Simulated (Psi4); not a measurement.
**Single-point calculation, with input and output: BH3S2**

System: BH3S2, SMILES SBS.
Method: B3LYP/def2-TZVP, RKS (Psi4 1.11).

The geometry comes from this level: PBE0-D4/def2-TZVP.

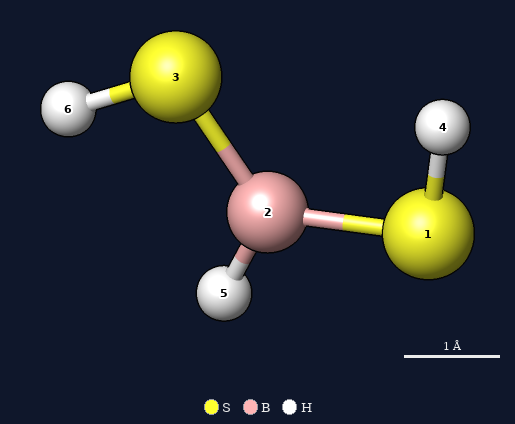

The structure as given in the input (ball-and-stick view, seen at a tilt; atoms are numbered from 1 in the order of the input).

**Key numbers**

```tsv
quantity	value
outcome	converged
total energy	−823.165181 hartree
basis functions	123
HOMO	−7.32 eV
LUMO	−1.09 eV
dipole moment	0.77 D
hardware	1 thread of Intel Xeon (Emerald Rapids), 16 GiB of memory available, shared host
wall time	14 s
peak memory	1.2 GiB
```

**Input file (bh3s2.in)**
```
memory 1.6 GB

molecule system {
  0 1
  S     -1.54938645    -1.14366225    -2.86576967
  B      0.17272097    -0.85717977     0.01681856
  S      0.62946777     2.10666668     1.56809474
  H     -2.16487025     1.30032055    -3.20232989
  H      1.01194834    -2.76315754     0.86454970
  H      1.97967709     1.23606986     3.53152018
  units au
  symmetry c1
}

set {
  basis def2-TZVP
  puream true
  scf_type direct
  dft_radial_points 99
  dft_spherical_points 590
  ints_tolerance 1e-12
  maxiter 60
}

result, w = energy("b3lyp", return_wfn=True)
print_variables()
```

Run as:
```bash
psi4 bh3s2.in bh3s2.out -n 1
```

**Output**
```
Psi4 1.11 release

   => Loading Basis Set <=

    Name: DEF2-TZVP
    Role: ORBITAL
    Keyword: BASIS

         ---------------------------------------------------------
                                   SCF
                              RKS Reference
                        1 Threads,   1525 MiB Core
         ---------------------------------------------------------

  ==> Geometry <==

    Molecular point group: c1
    Full point group: C1

    Geometry (in Bohr), charge = 0, multiplicity = 1:

       Center              X                  Y                   Z               Mass
    ------------   -----------------  -----------------  -----------------  -----------------
         S           -1.207273141535    -1.414559715439    -2.351500677665    31.972071174400
         B            0.514834278465    -1.128077235439     0.531087552335    11.009305360000
         S            0.971581078465     1.835769214561     2.082363732335    31.972071174400
         H           -1.822756941535     1.029423084561    -2.688060897665     1.007825032230
         H            1.354061648465    -3.034055005439     1.378818692335     1.007825032230
         H            2.321790398465     0.965172394561     4.045789172335     1.007825032230

  Running in c1 symmetry.

  Rotational constants: A =      1.25676  B =      0.10314  C =      0.09532 [cm^-1]
  Rotational constants: A =  37676.83688  B =   3092.03649  C =   2857.52696 [MHz]
  Nuclear repulsion =  119.768715328681608

  Charge       = 0
  Multiplicity = 1
  Electrons    = 40
  Nalpha       = 20
  Nbeta        = 20

  ==> Algorithm <==

  SCF Algorithm Type is DIRECT.
  DIIS enabled.
  MOM disabled.
  Fractional occupation disabled.
  Guess Type is SAD.
  Energy threshold   = 1.00e-06
  Density threshold  = 1.00e-06
  Integral threshold = 1.00e-12

  ==> Primary Basis <==

  Basis Set: DEF2-TZVP
    Blend: DEF2-TZVP
    Number of shells: 49
    Number of basis functions: 123
    Number of Cartesian functions: 138
    Spherical Harmonics?: true
    Max angular momentum: 3

  ==> DFT Potential <==

   => LibXC <=

    Version 7.1.2

   => Composite Functional: B3LYP <=

    B3LYP Hyb-GGA Exchange-Correlation Functional

    Deriv               =              1
    GGA                 =           TRUE
    Meta                =          FALSE

    Exchange Hybrid     =           TRUE
    MP2 Hybrid          =          FALSE

   => Exchange Functionals <=

    0.0800   Slater exchange
    0.7200         Becke 88

   => Exact (HF) Exchange <=

    0.2000               HF

   => Correlation Functionals <=

    0.1900   Vosko, Wilk & Nusair (VWN5_RPA)
    0.8100   Lee, Yang & Parr

   => LibXC Density Thresholds  <==

    XC_HYB_GGA_XC_B3LYP:  1.00E-15

   => Molecular Quadrature <=

    Radial Scheme          =       TREUTLER
    Pruning Scheme         =           NONE
    Nuclear Scheme         =       TREUTLER

    Blocking Scheme        =         OCTREE
    BS radius alpha        =              1
    Pruning alpha          =              1
    Radial Points          =             99
    Spherical Points       =            590
    Total Points           =         334077
    Total Blocks           =           2462
    Max Points             =            256
    Max Functions          =            118
    Weights Tolerance      =       1.00E-15

   => Loading Basis Set <=

    Name: (DEF2-TZVP AUX)
    Role: JKFIT
    Keyword: DF_BASIS_SCF

  Starting with a DF guess...

  ==> Integral Setup <==

  DFHelper Memory: AOs need 0.047 GiB; user supplied 0.173 GiB.
  SCF_SUBTYPE=INCORE selected. In-core MEM_DF algorithm will be used.
  Using in-core AOs.

  ==> MemDFJK: Density-Fitted J/K Matrices <==

    J tasked:                   Yes
    K tasked:                   Yes
    wK tasked:                   No
    Memory [MiB]:               177
    Algorithm:                 Core
    Schwarz Cutoff:           1E-12
    Mask sparsity (%):       1.7847
    Fitting Condition:        1E-10

   => Auxiliary Basis Set <=

  Basis Set: (DEF2-TZVP AUX)
    Blend: DEF2-UNIVERSAL-JKFIT
    Number of shells: 119
    Number of basis functions: 385
    Number of Cartesian functions: 459
    Spherical Harmonics?: true
    Max angular momentum: 4

  Cached 100.0% of DFT collocation blocks in 0.944 [GiB].

  Minimum eigenvalue in the overlap matrix is 1.2178129002E-03.
  Reciprocal condition number of the overlap matrix is 2.0811722635E-04.
    Using symmetric orthogonalization.

  ==> Pre-Iterations <==

  SCF Guess: Superposition of Atomic Densities via on-the-fly atomic UHF (no occupation information).

   -------------------------
    Irrep   Nso     Nmo
   -------------------------
     A        123     123
   -------------------------
    Total     123     123
   -------------------------

  ==> Iterations <==

                           Total Energy        Delta E     RMS |[F,P]|

   @DF-RKS iter SAD:  -822.85467399826246   -8.22855e+02   0.00000e+00
   @DF-RKS iter   1:  -822.98904267767784   -1.34369e-01   5.28634e-03 ADIIS/DIIS
   @DF-RKS iter   2:  -822.92443333491906    6.46093e-02   5.19652e-03 ADIIS/DIIS
   @DF-RKS iter   3:  -823.15219854154338   -2.27765e-01   1.23611e-03 ADIIS/DIIS
   @DF-RKS iter   4:  -823.16472774898102   -1.25292e-02   2.41821e-04 ADIIS/DIIS
   @DF-RKS iter   5:  -823.16516188796027   -4.34139e-04   7.43208e-05 DIIS
   @DF-RKS iter   6:  -823.16520947686774   -4.75889e-05   1.33642e-05 DIIS
   @DF-RKS iter   7:  -823.16521110781105   -1.63094e-06   2.86014e-06 DIIS
   @DF-RKS iter   8:  -823.16521118401420   -7.62032e-08   9.04767e-07 DIIS

  DF guess converged.

  ==> DirectJK: Integral-Direct J/K Matrices <==

    J tasked:                  Yes
    K tasked:                  Yes
    wK tasked:                  No
    Integrals threads:           1
    Screening Type:           CSAM
    Screening Cutoff:        1E-12
    Incremental Fock:           No

   @RKS iter   9:  -823.16518075782631   -8.23165e+02   2.64426e-06 DIIS
   @RKS iter  10:  -823.16518079908451   -4.12582e-08   2.29605e-07 DIIS
  Energy and wave function converged.

  ==> Post-Iterations <==

   Electrons on quadrature grid:
      Ntotal   =   39.9999999452 ; deviation = -5.481e-08

    Orbital Energies [Eh]
    ---------------------

    Doubly Occupied:

       1A    -88.868131     2A    -88.866905     3A     -7.947433
       4A     -7.946098     5A     -6.788828     6A     -5.909726
       7A     -5.908460     8A     -5.905693     9A     -5.904275
      10A     -5.903815    11A     -5.902480    12A     -0.772748
      13A     -0.737079    14A     -0.504986    15A     -0.454851
      16A     -0.403792    17A     -0.344566    18A     -0.332451
      19A     -0.321546    20A     -0.268861

    Virtual:

      21A     -0.039940    22A     -0.007189    23A      0.016228
      24A      0.057501    25A      0.072511    26A      0.084275
      27A      0.114598    28A      0.133486    29A      0.136125
      30A      0.168231    31A      0.204744    32A      0.226984
      33A      0.250041    34A      0.253385    35A      0.254140
      36A      0.262174    37A      0.305697    38A      0.329596
      39A      0.363616    40A      0.384372    41A      0.386120
      42A      0.422307    43A      0.443611    44A      0.493098
      45A      0.496893    46A      0.525560    47A      0.578121
      48A      0.599255    49A      0.638185    50A      0.643256
      51A      0.672507    52A      0.751017    53A      0.763851
      54A      0.774710    55A      0.802794    56A      0.834670
      57A      0.935024    58A      0.965647    59A      1.053494
      60A      1.084670    61A      1.325154    62A      1.333117
      63A      1.344260    64A      1.374908    65A      1.396747
      66A      1.400618    67A      1.452298    68A      1.454157
      69A      1.470661    70A      1.479610    71A      1.500617
      72A      1.502151    73A      1.514744    74A      1.519886
      75A      1.599736    76A      1.615236    77A      1.695477
      78A      1.698551    79A      1.726228    80A      1.728384
      81A      1.731472    82A      1.758853    83A      1.770265
      84A      1.795366    85A      1.799803    86A      1.814545
      87A      1.832230    88A      1.866144    89A      1.877512
      90A      1.963846    91A      2.046120    92A      2.046580
      93A      2.071113    94A      2.078448    95A      2.149170
      96A      2.161919    97A      2.174995    98A      2.290904
      99A      2.391389   100A      2.452550   101A      2.473679
     102A      2.506715   103A      2.575508   104A      2.590946
     105A      2.641314   106A      2.643129   107A      2.665799
     108A      2.747149   109A      2.771221   110A      2.925273
     111A      2.949134   112A      3.031386   113A      3.127291
     114A      3.285995   115A      8.826311   116A      8.849021
     117A      8.903694   118A      9.051446   119A      9.328998
     120A      9.401366   121A     14.307557   122A     19.023329
     123A     19.052121

    Final Occupation by Irrep:
              A
    DOCC [    20 ]
    NA   [    20 ]
    NB   [    20 ]

  @RKS Final Energy:  -823.16518079908451

   => Energetics <=

    Nuclear Repulsion Energy =            119.7687153286816084
    One-Electron Energy =               -1373.4040822838935583
    Two-Electron Energy =                 476.0919028103869550
    DFT Exchange-Correlation Energy =     -45.6217166542594441
    Empirical Dispersion Energy =           0.0000000000000000
    VV10 Nonlocal Energy =                  0.0000000000000000
    Total Energy =                       -823.1651807990845100

Computation Completed

Properties will be evaluated at   0.000000,   0.000000,   0.000000 [a0]

Properties computed using the SCF density matrix

 Multipole Moments:

 ------------------------------------------------------------------------------------
     Multipole            Electronic (a.u.)      Nuclear  (a.u.)        Total (a.u.)
 ------------------------------------------------------------------------------------

 L = 1.  Multiply by 2.5417464519 to convert [e a0] to [Debye]
 Dipole X            :         -0.5393059            0.6561935            0.1168876
 Dipole Y            :          0.0951989            0.0595063            0.1547052
 Dipole Z            :         -0.8530752            1.0857936            0.2327184
 Magnitude           :                                                    0.3029097

 ------------------------------------------------------------------------------------

	total time  =         12 seconds =       0.20 minutes

  Variable Map:
  ----------------------------------------------------------------------------
  "CURRENT ENERGY"              =>    -823.165180799085
  "CURRENT REFERENCE ENERGY"    =>    -823.165180799085
  "DD SOLVATION ENERGY"         =>       0.000000000000
  "DFT FUNCTIONAL TOTAL ENERGY" =>    -823.165180799085
  "DFT TOTAL ENERGY"            =>    -823.165180799085
  "DFT VV10 ENERGY"             =>       0.000000000000
  "DFT XC ENERGY"               =>     -45.621716654259
  "GRID ELECTRONS ALPHA"        =>      19.999999972593
  "GRID ELECTRONS BETA"         =>      19.999999972593
  "GRID ELECTRONS TOTAL"        =>      39.999999945185
  "NUCLEAR REPULSION ENERGY"    =>     119.768715328682
  "ONE-ELECTRON ENERGY"         =>   -1373.404082283894
  "PCM POLARIZATION ENERGY"     =>       0.000000000000
  "PE ENERGY"                   =>       0.000000000000
  "SCF ITERATION ENERGY"        =>    -823.165180799085
  "SCF ITERATIONS"              =>      10.000000000000
  "SCF TOTAL ENERGY"            =>    -823.165180799085
  "TWO-ELECTRON ENERGY"         =>     476.091902810387
  "XC GRID RADIAL POINTS"       =>      99.000000000000
  "XC GRID SPHERICAL POINTS"    =>     590.000000000000
  "XC GRID TOTAL POINTS"        =>  334077.000000000000

  Array Variable Map:
  ----------------------------------------------------------------------------
  "CURRENT DIPOLE"              =>       0.116887631279 ... 0.232718376655 1 by 3
  "SCF DIPOLE"                  =>       0.116887631279 ... 0.232718376655 1 by 3
  "SCF TOTAL ENERGIES"          =>    -823.165180757826 ... -823.165180799085 1 by 2

    Psi4 run time: 0:00:12.43
```

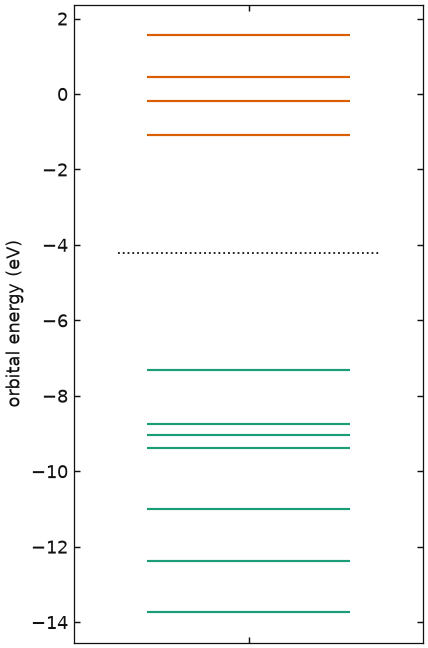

Orbital energies near the frontier; the dotted line parts filled from empty levels, and levels within 0.02 eV of each other stand side by side. Highest filled −7.32 eV, lowest empty −1.09 eV, 6.23 eV apart.
